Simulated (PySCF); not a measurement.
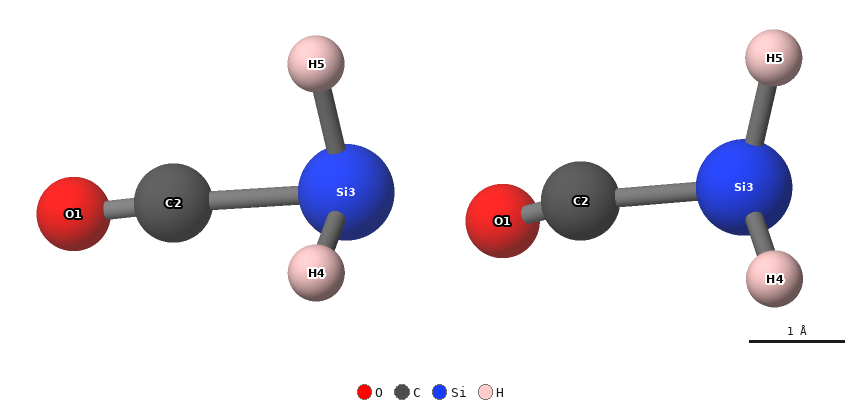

Two geometries of CH$_{2}$OSi, drawn at one scale. One is the start of a relaxation, the other its converged end. The picture is a ball-and-stick view, seen at a tilt.

Method: RKS PBE0-D4/def2-TZVP, density fitting (PySCF 2.14.0). 

Which one is relaxed?

The left one is the relaxed one. Si3 moves most after the best rigid fit: 0.39 Å. By element the largest moves are Si 0.39 Å, H 0.30 Å, O 0.30 Å, C 0.26 Å. Near-neighbour distances that change, for instance: C2–Si3 1.793 → 1.866 Å, Si3–H4 1.453 → 1.514 Å, O1–C2 1.172 → 1.134 Å. Among the angles between lasting bonds that change: C2–Si3–H4 110.6° → 86.3°, O1–C2–Si3 150.7° → 170.8°, H4–Si3–H5 112.3° → 97.9°. Over 15 geometry steps the energy falls by 11.4 kcal/mol. Cost: 120 s on 2 threads of Arm Neoverse V1 (shared host).
